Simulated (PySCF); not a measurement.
## Geometry relaxation of C7H18AlNO (part 2 of 2)

The same run, continued: C7H18AlNO (AlMe2(dmap)); PBE0-D3(BJ)/def2-SVP geometry optimisation, gas phase (PySCF 2.14.0). It belongs to a series of runs on one base structure; here: chelate: acac to dmap.

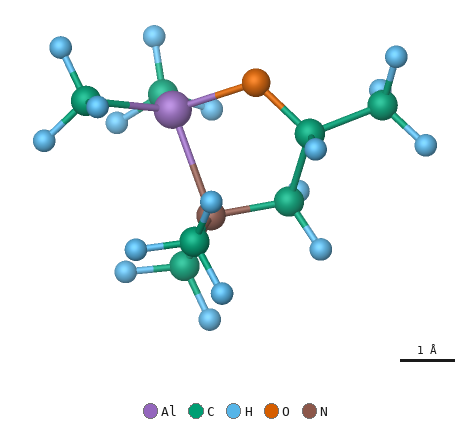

Figure 1. The geometry at step 8 of the log (ball-and-stick view, seen at a tilt).

**Trajectory as extended XYZ, continued**
```
28
Properties=species:S:1:pos:R:3:forces:R:3 step=6 energy=-17663.65206
Al    1.0523    0.6163    0.5330    0.0295   0.0160  -0.0273
C     0.6694    0.6976    2.4668   -0.0170  -0.0107  -0.0016
H    -0.4093    0.7132    2.7014    0.0034   0.0023   0.0026
H     1.0879    1.6268    2.8920    0.0035   0.0020  -0.0046
H     1.1217   -0.1325    3.0372    0.0075   0.0029  -0.0002
C     2.9065    0.2859   -0.0420   -0.0005  -0.0078   0.0047
H     3.0384    0.3353   -1.1354    0.0057  -0.0010  -0.0025
H     3.2799   -0.6982    0.2944   -0.0018   0.0024   0.0024
H     3.5908    1.0334    0.3953   -0.0035   0.0049  -0.0051
O     0.0630    1.6624   -0.5054   -0.0312  -0.0234   0.0393
C    -1.1023    1.1375   -1.0362    0.0223   0.0277  -0.0220
C    -2.2845    2.0721   -0.8427   -0.0165   0.0006  -0.0045
C    -1.3855   -0.2296   -0.3906    0.0307  -0.0244   0.0089
N    -0.1168   -0.9607   -0.1975   -0.0327   0.0002   0.0023
C    -0.2689   -2.0809    0.7299    0.0015   0.0290  -0.0116
C     0.4308   -1.4195   -1.4772    0.0071  -0.0029   0.0138
H    -0.9837    0.9806   -2.1326   -0.0007  -0.0100   0.0013
H    -2.0771    3.0351   -1.3297    0.0067   0.0003   0.0019
H    -3.2102    1.6563   -1.2729    0.0044   0.0037  -0.0023
H    -2.4452    2.2633    0.2299    0.0010  -0.0035   0.0009
H    -1.8191   -0.0703    0.6100   -0.0010   0.0031   0.0032
H    -2.0984   -0.8366   -0.9794   -0.0098   0.0022   0.0005
H    -0.9558   -2.8450    0.3254   -0.0079  -0.0092  -0.0017
H    -0.6595   -1.7154    1.6884    0.0013  -0.0021   0.0037
H     0.7115   -2.5455    0.9077   -0.0024  -0.0047   0.0034
H     0.6165   -0.5594   -2.1330    0.0007  -0.0006  -0.0027
H     1.3864   -1.9321   -1.3055    0.0016   0.0050  -0.0014
H    -0.2687   -2.1132   -1.9768   -0.0021  -0.0021  -0.0015
28
Properties=species:S:1:pos:R:3:forces:R:3 step=7 energy=-17663.65313
Al    1.0549    0.6157    0.5381    0.0018   0.0092  -0.0268
C     0.6812    0.6954    2.4733    0.0037  -0.0159  -0.0061
H    -0.3962    0.7106    2.7125   -0.0036   0.0029   0.0080
H     1.1015    1.6265    2.8921   -0.0010   0.0075   0.0024
H     1.1388   -0.1317    3.0440    0.0012   0.0030  -0.0042
C     2.9044    0.2852   -0.0496    0.0174  -0.0150  -0.0204
H     3.0245    0.3305   -1.1448    0.0054   0.0000   0.0021
H     3.2835   -0.6976    0.2847   -0.0094   0.0033   0.0069
H     3.5944    1.0342    0.3757   -0.0098   0.0102   0.0019
O     0.0570    1.6658   -0.4884   -0.0185  -0.0108   0.0287
C    -1.1002    1.1386   -1.0344    0.0324   0.0330  -0.0124
C    -2.2853    2.0725   -0.8581   -0.0219  -0.0028   0.0020
C    -1.3870   -0.2265   -0.3883    0.0355  -0.0221   0.0129
N    -0.1197   -0.9601   -0.1934   -0.0405   0.0029   0.0171
C    -0.2767   -2.0774    0.7367    0.0064   0.0195  -0.0061
C     0.4270   -1.4245   -1.4709   -0.0024  -0.0238   0.0015
H    -0.9674    0.9803   -2.1289   -0.0017  -0.0125  -0.0024
H    -2.0662    3.0383   -1.3344    0.0050   0.0012   0.0022
H    -3.2027    1.6612   -1.3096    0.0050   0.0004  -0.0037
H    -2.4683    2.2566    0.2124    0.0061   0.0014  -0.0015
H    -1.8183   -0.0621    0.6125   -0.0082  -0.0052  -0.0053
H    -2.1014   -0.8334   -0.9754   -0.0111   0.0020   0.0018
H    -0.9680   -2.8394    0.3349   -0.0026   0.0009   0.0018
H    -0.6631   -1.7080    1.6955   -0.0034  -0.0011  -0.0021
H     0.7013   -2.5466    0.9147    0.0020  -0.0075   0.0009
H     0.6090   -0.5685   -2.1328    0.0047   0.0002  -0.0022
H     1.3836   -1.9345   -1.2980    0.0086   0.0088   0.0001
H    -0.2708   -2.1241   -1.9655   -0.0009   0.0105   0.0028
28
Properties=species:S:1:pos:R:3:forces:R:3 step=8 energy=-17663.65404
Al    1.0571    0.6156    0.5413   -0.0174  -0.0043  -0.0123
C     0.6984    0.6909    2.4793    0.0186  -0.0095  -0.0077
H    -0.3767    0.7043    2.7281   -0.0067   0.0011   0.0081
H     1.1205    1.6240    2.8921   -0.0044   0.0078   0.0072
H     1.1644   -0.1334    3.0469   -0.0032   0.0007  -0.0052
C     2.9023    0.2865   -0.0602    0.0203  -0.0136  -0.0381
H     3.0130    0.3273   -1.1568    0.0041  -0.0014   0.0054
H     3.2875   -0.6935    0.2748   -0.0095   0.0034   0.0097
H     3.5940    1.0399    0.3543   -0.0111   0.0099   0.0077
O     0.0490    1.6699   -0.4697   -0.0021   0.0107   0.0125
C    -1.0978    1.1400   -1.0333    0.0224   0.0167  -0.0016
C    -2.2867    2.0728   -0.8770   -0.0136  -0.0047   0.0045
C    -1.3895   -0.2234   -0.3866    0.0203  -0.0076   0.0070
N    -0.1247   -0.9595   -0.1873   -0.0270   0.0057   0.0189
C    -0.2877   -2.0723    0.7466    0.0056   0.0026   0.0051
C     0.4228   -1.4317   -1.4614   -0.0064  -0.0287  -0.0078
H    -0.9489    0.9788   -2.1253   -0.0005  -0.0092  -0.0041
H    -2.0552    3.0411   -1.3421    0.0010   0.0011   0.0010
H    -3.1939    1.6653   -1.3518    0.0032  -0.0019  -0.0028
H    -2.4935    2.2503    0.1902    0.0064   0.0043  -0.0023
H    -1.8217   -0.0539    0.6131   -0.0090  -0.0103  -0.0077
H    -2.1051   -0.8298   -0.9730   -0.0058   0.0017   0.0009
H    -0.9840   -2.8319    0.3480    0.0024   0.0083   0.0035
H    -0.6707   -1.6976    1.7047   -0.0050   0.0001  -0.0047
H     0.6873   -2.5475    0.9260    0.0036  -0.0048  -0.0016
H     0.6029   -0.5804   -2.1299    0.0052   0.0008  -0.0017
H     1.3807   -1.9382   -1.2853    0.0084   0.0072   0.0015
H    -0.2734   -2.1365   -1.9513    0.0000   0.0139   0.0044
28
Properties=species:S:1:pos:R:3:forces:R:3 step=9 energy=-17663.65473
Al    1.0582    0.6160    0.5424   -0.0219  -0.0156   0.0057
C     0.7172    0.6858    2.4836    0.0223   0.0035  -0.0047
H    -0.3551    0.6957    2.7444   -0.0050  -0.0015   0.0034
H     1.1406    1.6200    2.8930   -0.0054   0.0032   0.0076
H     1.1926   -0.1374    3.0451   -0.0044  -0.0019  -0.0037
C     2.8998    0.2894   -0.0723    0.0094  -0.0059  -0.0378
H     3.0051    0.3253   -1.1695    0.0027  -0.0034   0.0054
H     3.2904   -0.6870    0.2666   -0.0038   0.0025   0.0092
H     3.5892    1.0490    0.3348   -0.0072   0.0054   0.0086
O     0.0408    1.6748   -0.4535    0.0086   0.0248  -0.0017
C    -1.0957    1.1414   -1.0331    0.0034  -0.0065   0.0054
C    -2.2885    2.0723   -0.8961    0.0003  -0.0031   0.0034
C    -1.3924   -0.2207   -0.3861   -0.0020   0.0078  -0.0010
N    -0.1305   -0.9587   -0.1804   -0.0021   0.0076   0.0079
C    -0.2988   -2.0661    0.7587    0.0016  -0.0096   0.0122
C     0.4190   -1.4398   -1.4505   -0.0050  -0.0188  -0.0089
H    -0.9314    0.9765   -2.1226    0.0012  -0.0021  -0.0026
H    -2.0473    3.0425   -1.3523   -0.0026   0.0002  -0.0014
H    -3.1855    1.6664   -1.3908   -0.0005  -0.0027  -0.0003
H    -2.5157    2.2458    0.1676    0.0036   0.0043  -0.0017
H    -1.8287   -0.0478    0.6112   -0.0057  -0.0093  -0.0053
H    -2.1079   -0.8267   -0.9734    0.0016   0.0014  -0.0018
H    -0.9995   -2.8236    0.3636    0.0045   0.0086   0.0030
H    -0.6800   -1.6852    1.7151   -0.0031   0.0011  -0.0040
H     0.6732   -2.5465    0.9403    0.0029  -0.0003  -0.0019
H     0.5992   -0.5935   -2.1253    0.0027   0.0004   0.0003
H     1.3777   -1.9431   -1.2699    0.0035   0.0016   0.0017
H    -0.2763   -2.1482   -1.9361    0.0003   0.0084   0.0033
28
Properties=species:S:1:pos:R:3:forces:R:3 step=10 energy=-17663.65511
Al    1.0581    0.6171    0.5417   -0.0145  -0.0169   0.0147
C     0.7320    0.6823    2.4856    0.0159   0.0120   0.0002
H    -0.3381    0.6884    2.7560   -0.0017  -0.0027  -0.0020
H     1.1558    1.6166    2.8949   -0.0038  -0.0016   0.0043
H     1.2142   -0.1414    3.0404   -0.0028  -0.0031  -0.0015
C     2.8974    0.2924   -0.0825   -0.0042   0.0016  -0.0211
H     3.0016    0.3237   -1.1798    0.0015  -0.0043   0.0027
H     3.2919   -0.6803    0.2622    0.0024   0.0013   0.0056
H     3.5826    1.0578    0.3213   -0.0013   0.0007   0.0042
O     0.0349    1.6793   -0.4441    0.0095   0.0220  -0.0065
C    -1.0943    1.1424   -1.0340   -0.0088  -0.0189   0.0056
C    -2.2902    2.0712   -0.9104    0.0086  -0.0001   0.0004
C    -1.3947   -0.2191   -0.3870   -0.0153   0.0127  -0.0045
N    -0.1347   -0.9578   -0.1746    0.0156   0.0073  -0.0055
C    -0.3064   -2.0600    0.7698   -0.0022  -0.0102   0.0117
C     0.4167   -1.4469   -1.4411   -0.0022  -0.0039  -0.0040
H    -0.9196    0.9745   -2.1216    0.0020   0.0038  -0.0006
H    -2.0448    3.0420   -1.3632   -0.0038  -0.0010  -0.0034
H    -3.1805    1.6641   -1.4161   -0.0028  -0.0023   0.0023
H    -2.5295    2.2444    0.1506    0.0007   0.0024  -0.0005
H    -1.8364   -0.0449    0.6076   -0.0013  -0.0048  -0.0010
H    -2.1084   -0.8250   -0.9767    0.0062   0.0009  -0.0038
H    -1.0094   -2.8169    0.3780    0.0033   0.0038   0.0010
H    -0.6874   -1.6735    1.7239   -0.0001   0.0010  -0.0011
H     0.6640   -2.5429    0.9541    0.0008   0.0030  -0.0005
H     0.5987   -0.6049   -2.1208   -0.0001  -0.0002   0.0012
H     1.3755   -1.9487   -1.2562   -0.0018  -0.0030   0.0011
H    -0.2786   -2.1571   -1.9236    0.0001   0.0003   0.0010
```

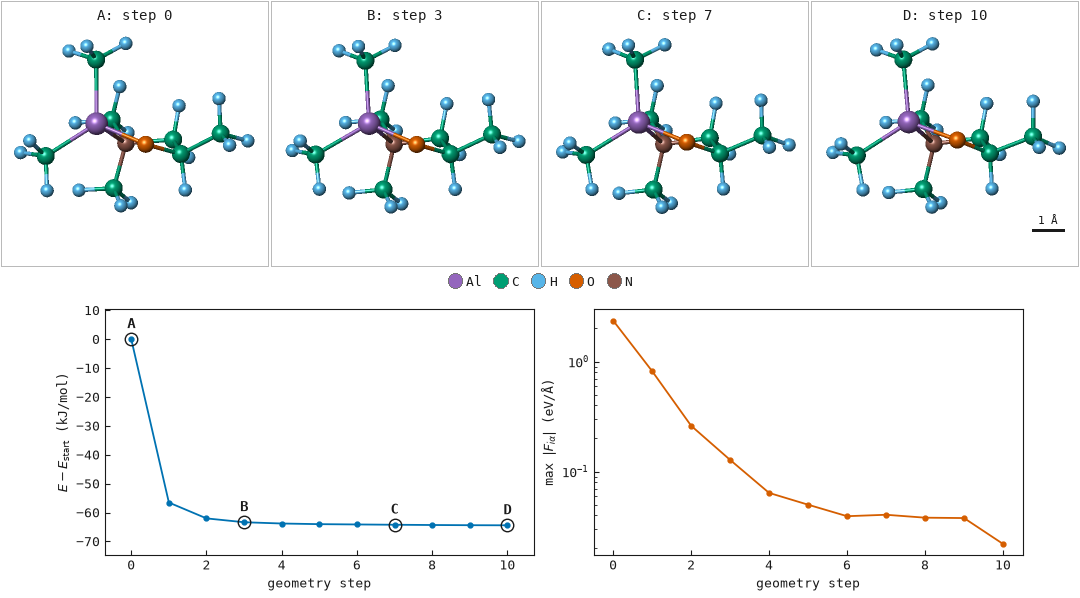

Figure 2. Frames of the relaxation (ball-and-stick view, seen at a tilt) above the curves, on which the letters mark them (steps are counted from 0).

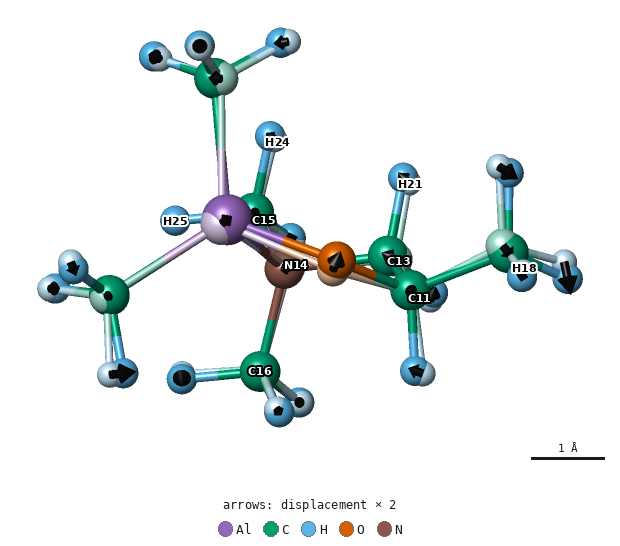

Figure 3. Start (faint) and end (solid) with the displacements as black arrows, magnified 2 times (ball-and-stick view, seen at a tilt). The two geometries are laid on each other by the best rigid fit. The largest move after the best rigid fit is that of H19, 0.24 Å. Largest moves by element: H 0.24 Å, O 0.17 Å, C 0.12 Å, Al 0.10 Å, N 0.07 Å. Distances before and after: Al1–N14 2.193 → 2.101 Å, C2–H4 1.157 → 1.105 Å, C15–H23 1.057 → 1.105 Å, C15–H25 1.146 → 1.099 Å. Among the angles that change: Al1–C6–H7 121.1° → 113.5°, O10–Al1–N14 80.3° → 86.1°, H26–C16–H27 113.8° → 108.1°. Over 10 geometry steps the energy falls by 64.4 kJ/mol. The largest force component goes from 2.4 to 0.022 eV/Å. (Atoms are counted from 1 in the order of the input.)

**Key numbers**

| quantity | value |
| --- | --- |
| outcome | converged |
| total energy | −649.127358 hartree |
| dipole moment | 4.87 D |
| point group | C1 |
| hardware | 2 CPU threads, shared host |
| wall time | 4.5 min (CPU time 10 min) |
| peak memory | 1.3 GiB |

Hardware: 2 threads of Intel Xeon Platinum 8259CL. The machine was shared with other jobs.
